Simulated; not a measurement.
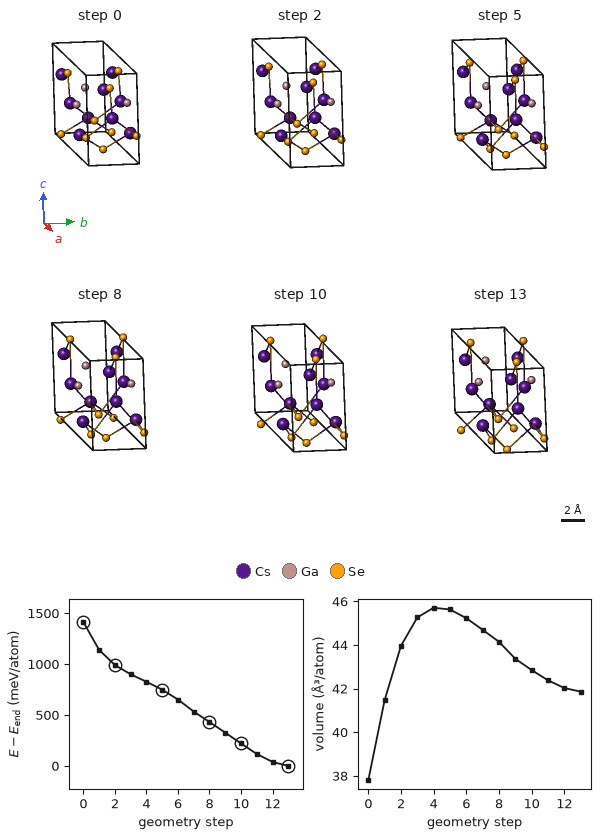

Frames of a relaxation of crystalline Cs₃GaSe₃ (built on the In3AsSe3-8 type type), marked on the history of the run. Style: ball-and-stick. Shown: the conventional cell (2 times the calculation's cell), slightly off an axis. Lengths and directions refer to the drawn axes.

Level of theory: DFT, PBEsol, plane waves, PAW. Settings: plane-wave cutoff 420 eV; k-point mesh 6 × 6 × 4; occupations fermi dirac; smearing width 0.03 eV; no spin polarisation; cell and atoms relaxed; force threshold 0.01 eV/Å; at most 120 steps.

What happens along the run?

The run was cut off at its time limit before the relaxation converged, so the last structure is only a point on the way. The largest move relative to the cell is that of a Se atom, 1.83 Å roughly along [1 0 3]. By element the largest moves are Se 1.83 Å, Cs 1.14 Å, Ga 1.08 Å. Cell: a 15.107 → 17.723 Å (+17.3 %), b 4.496 → 4.679 Å (+4.1 %), c 7.883 → 7.257 Å (−7.9 %), β 98.8° → 103.1°. Volume +10.8 %. Some distances before and after: Cs–Se 5.331 → 3.231 Å, Ga–Se 4.509 → 2.689 Å, Cs–Ga 5.389 → 3.583 Å, Se–Se 4.278 → 2.556 Å. New bonds form, among them: Cs–Se (5.24 → 3.61 Å), Cs–Se (5.31 → 4.14 Å), Cs–Se (5.33 → 3.23 Å), Cs–Se (5.37 → 4.03 Å). Bond angles that change, for instance: Cs–Se–Cs 101.5° → 59.8°, Cs–Se–Cs 107.2° → 80.5°, Se–Cs–Se 108.8° → 133.1°. The space group stays Cm (No. 8). Over 13 geometry steps the energy falls by 1413 meV per atom. Largest force component: 2.3 eV/Å at the start, 0.36 eV/Å at the end. Pressure: 9.38 GPa at the start and 0.51 GPa at the end. From step 0 to 2: a Se atom moves most (0.41 Å), volume +16.3 %, energy −421 meV per atom. From step 2 to 5: a Se atom moves most (0.60 Å), volume +3.8 %, energy −242 meV per atom. From step 5 to 8: a Se atom moves most (0.58 Å), volume −3.2 %, energy −318 meV per atom. From step 8 to 10: a Se atom moves most (0.38 Å), volume −2.9 %, energy −211 meV per atom. From step 10 to 13: a Se atom moves most (0.53 Å), volume −2.3 %, energy −221 meV per atom.

```csv
step,"E − E(0), meV/atom","largest force component, eV/Å","pressure, GPa","volume, Å³/atom"
0,0.00,2.3444,9.38,37.798
1,-272.88,1.2351,4.71,41.472
2,-421.36,0.9759,2.35,43.961
3,-512.82,0.9012,0.97,45.267
4,-585.80,1.0422,0.16,45.712
5,-663.56,1.3941,-0.38,45.633
6,-760.26,1.8748,-0.74,45.235
7,-878.56,1.9608,-0.96,44.702
8,-981.27,1.1060,-0.84,44.151
9,-1085.87,1.2901,-0.48,43.374
10,-1192.25,1.4075,-0.34,42.855
11,-1295.54,1.2012,-0.14,42.385
12,-1373.79,0.6792,0.11,42.031
13,-1413.37,0.3590,0.51,41.866
```

Time and hardware: the PBEsol relaxation behind this (7 atoms in its input) was stopped at its time limit after 5.7 min of wall time on 4 threads of Arm Neoverse V1, with a peak memory of 0.96 GiB. The command was `dft run input.yaml --threads 4 --pin off --max-ram 4608MiB --backend cpu --events-out ev --progress --plain --runs-dir out`. The host was shared with other jobs. The program was a development build.
